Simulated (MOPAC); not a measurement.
**HOF (SMILES OF) at PM3**

Aim: the adiabatic ionisation energy of HOF at PM3, from 2 runs. 

The results are computed with MOPAC 23.2.5.

2 further runs of the same task are left out: 2 set aside as unsound or not needed.

**1. The system as given**

HOF: 3 atoms, total charge 0, spin state singlet. SMILES: `OF`. All atoms were displaced at random from a relaxed shape. The run starts from this shape.

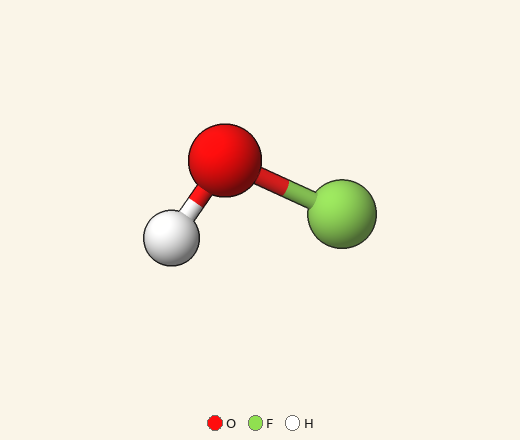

The structure, seen from a chosen angle (oxygen red, fluorine green, hydrogen white).

**2. A structure relaxation at PM3**

job.mop

```
CYCLES=300 EF GNORM=0.01 PRECISE DISP BONDS PM3 AUX(PRECISION=6) T=10M THREADS=1
hypofluorous acid, PM3
OF
O      0.436786 +1    -0.210286 +1     0.229231 +1
F     -0.230382 +1     1.018782 +1    -0.003097 +1
H     -0.195355 +1    -0.830363 +1    -0.217301 +1
```

Run with:

```console
$ mopac job.mop
```

job.out:

```text
MOPAC v23.2.5
PM3 CALCULATION RESULTS
[...]
 *  GNORM      - EXIT WHEN GRADIENT NORM DROPS BELOW 0.010
[...]
           Empirical Formula: H O F  =     3 atoms
      MOLECULAR POINT GROUP   :   Cs
[...]
 CYCLE:     1 TIME:   0.000 TIME LEFT: 10.00M  GRAD.:    75.618 HEAT: -27.58586
[...]
 CYCLE:     8 TIME:   0.000 TIME LEFT: 10.00M  GRAD.:     0.001 HEAT: -29.24565
[...]
     SCF FIELD WAS ACHIEVED
[...]
                              SUM =        -29.24565 KCAL/MOL = FINAL HEAT OF FORMATION
          TOTAL ENERGY            =       -746.86214 EV
          ELECTRONIC ENERGY       =      -1207.79964 EV
          CORE-CORE REPULSION     =        460.93750 EV
          COSMO AREA              =         54.40 SQUARE ANGSTROMS
          COSMO VOLUME            =         35.74 CUBIC ANGSTROMS
          GRADIENT NORM           =          0.00097          =       0.00056 PER ATOM
          IONIZATION POTENTIAL    =         12.983226 EV
          HOMO LUMO ENERGIES (EV) =        -12.983  0.976
          NO. OF FILLED LEVELS    =          7
          MOLECULAR WEIGHT        =         36.0057         POINT GROUP:  Cs
[...]
                             CARTESIAN COORDINATES
   1    O        0.430270033    -0.206167881     0.225961542
   2    F       -0.226749747     1.003689883    -0.002897879
   3    H       -0.185163753    -0.781246552    -0.205139272
           Empirical Formula: H O F  =     3 atoms
      MOLECULAR POINT GROUP   :   Cs
[...]
              NET ATOMIC CHARGES AND DIPOLE CONTRIBUTIONS
  ATOM NO.   TYPE          CHARGE      No. of ELECS.   s-Pop       p-Pop
    1          O          -0.124276        6.1243     1.85954     4.26474
    2          F          -0.073905        7.0739     1.92281     5.15109
    3          H           0.198181        0.8018     0.80182
 DIPOLE           X         Y         Z       TOTAL
 POINT-CHG.    -0.353    -0.977    -0.329     1.089
 HYBRID        -0.389    -0.408    -0.278     0.629
 SUM           -0.742    -1.385    -0.607     1.684
[...]
 * JOB ENDED NORMALLY *
[...]
```

Run time: 0.04 s. Hardware: 1 thread of Arm Neoverse N1, shared host.

The path in brief:

```tsv
step	energy from the first frame kept (eV)	largest force (eV/Å)
0	0.0000	2.3625
1	-0.0625	0.9976
2	-0.0694	0.4061
3	-0.0700	0.3627
4	-0.0719	0.0394
5	-0.0720	0.0072
6	-0.0720	0.0008
7	-0.0720	0.0000
```

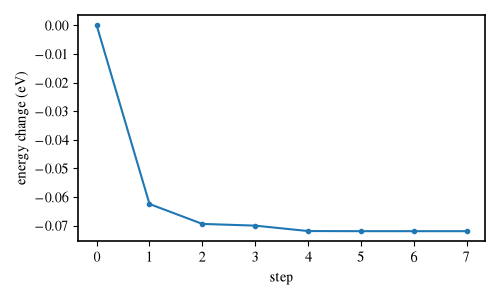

Energy along the run.

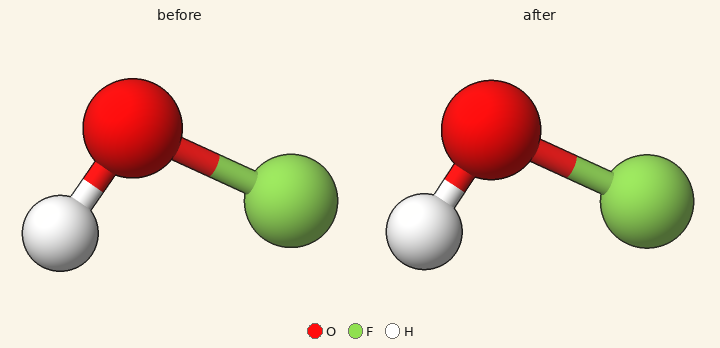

Before and after, at one scale.

After the run. Bond lengths: O1–F2 1.396 Å, O1–H3 0.946 Å. Angles: F2–O1–H3 98.4°.

**3. The doublet cation: a structure relaxation at PM3**

job.mop

```
pm3 disp cycles=300 charge=1 gnorm=0.05 uhf doublet aux(precision=6) t=10m threads=1
FHO optimise

O      0.430270 1    -0.206168 1     0.225962 1
F     -0.226750 1     1.003690 1    -0.002898 1
H     -0.185164 1    -0.781247 1    -0.205139 1
```

Run with:

```console
$ mopac job.mop
```

job.out:

```text
MOPAC v23.2.5
PM3 CALCULATION RESULTS
[...]
 *  GNORM      - EXIT WHEN GRADIENT NORM DROPS BELOW 0.050
[...]
           Empirical Formula: H O F  =     3 atoms
      MOLECULAR POINT GROUP   :   Cs
[...]
 CYCLE:     1 TIME:   0.008 TIME LEFT: 10.00M  GRAD.:    80.510 HEAT:  264.2013
[...]
 CYCLE:     8 TIME:   0.000 TIME LEFT: 10.00M  GRAD.:     0.048 HEAT:  261.2899
[...]
     SCF FIELD WAS ACHIEVED
[...]
                              SUM =        261.28985 KCAL/MOL = FINAL HEAT OF FORMATION
          TOTAL ENERGY            =       -734.26332 EV
          ELECTRONIC ENERGY       =      -1209.01316 EV
          CORE-CORE REPULSION     =        474.74983 EV
          COSMO AREA              =         53.66 SQUARE ANGSTROMS
          COSMO VOLUME            =         35.11 CUBIC ANGSTROMS
          GRADIENT NORM           =          0.04814          =       0.02779 PER ATOM
          IONIZATION POTENTIAL    =         23.761015 EV
          ALPHA SOMO LUMO (EV)    =        -23.761 -8.598
          BETA  SOMO LUMO (EV)    =        -24.107-12.217
          NO. OF ALPHA ELECTRONS  =          7
          NO. OF BETA  ELECTRONS  =          6
          MOLECULAR WEIGHT        =         36.0057         POINT GROUP:  Cs
[...]
                             CARTESIAN COORDINATES
   1    O        0.404733555    -0.166145117     0.216178748
   2    F       -0.205554070     0.975319784     0.005837623
   3    H       -0.175445477    -0.817534776    -0.204086969
           Empirical Formula: H O F  =     3 atoms
      MOLECULAR POINT GROUP   :   Cs
[...]
              NET ATOMIC CHARGES AND DIPOLE CONTRIBUTIONS
  ATOM NO.   TYPE          CHARGE      No. of ELECS.   s-Pop       p-Pop
    1          O           0.474752        5.5252     1.83671     3.68854
    2          F           0.220204        6.7798     1.91991     4.85989
    3          H           0.305043        0.6950     0.69496
 DIPOLE           X         Y         Z       TOTAL
 POINT-CHG.     0.129    -2.552    -0.249     2.568
 HYBRID        -0.373    -0.374    -0.265     0.591
 SUM           -0.244    -2.927    -0.513     2.982
[...]
                    (S**2)  =    0.751774
[...]
 * JOB ENDED NORMALLY *
[...]
```

Run time: 0.06 s. Hardware: 1 thread of Arm Neoverse N1, shared host.

The path in brief:

```tsv
step	energy from the first frame kept (eV)	largest force (eV/Å)
0	0.0000	2.6025
1	-0.1150	0.7787
2	-0.1238	0.2764
3	-0.1257	0.2026
4	-0.1260	0.1295
5	-0.1263	0.0059
6	-0.1263	0.0022
7	-0.1263	0.0016
```

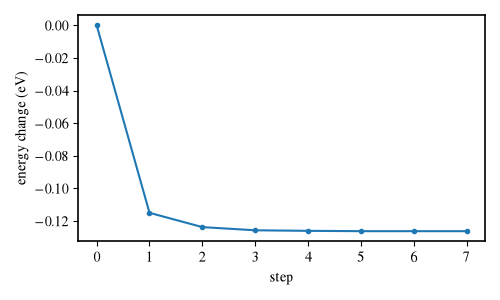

Energy along the run.

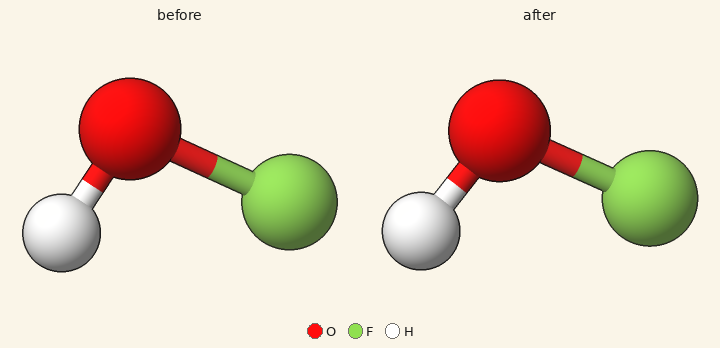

Before and after, at one scale.

After the run. Bond lengths: O1–F2 1.311 Å, O1–H3 0.968 Å. Angles: F2–O1–H3 103.7°.

**4. Summary of results**

At PM3:

| quantity | value |
| --- | --- |
| run 1, PM3: total energy at the end | -27.44668 Eh |
| run 1, PM3: dipole moment | 1.68 D |
| run 1, PM3: HOMO energy | -12.98 eV |
| run 1, PM3: LUMO energy | 0.98 eV |
| run 1, PM3: HOMO–LUMO gap | 13.96 eV |
| run 1, PM3: heat of formation | -29.2 kcal/mol |
| doublet cation: total energy at the end | -26.98368 Eh |
| doublet cation: HOMO energy (over α and β) | -23.76 eV |
| doublet cation: heat of formation | 261.3 kcal/mol |
| doublet cation: ⟨S²⟩ | 0.752 |
| adiabatic ionisation energy (to the doublet cation, no zero-point term) | 12.599 eV |

The adiabatic ionisation energy (to the doublet cation, no zero-point term) is 12.60 eV (291 kcal/mol). The optimisation (run 1, PM3) took 7 steps and changed the energy by -0.072 eV. The optimisation (doublet cation) took 7 steps and changed the energy by -0.126 eV.
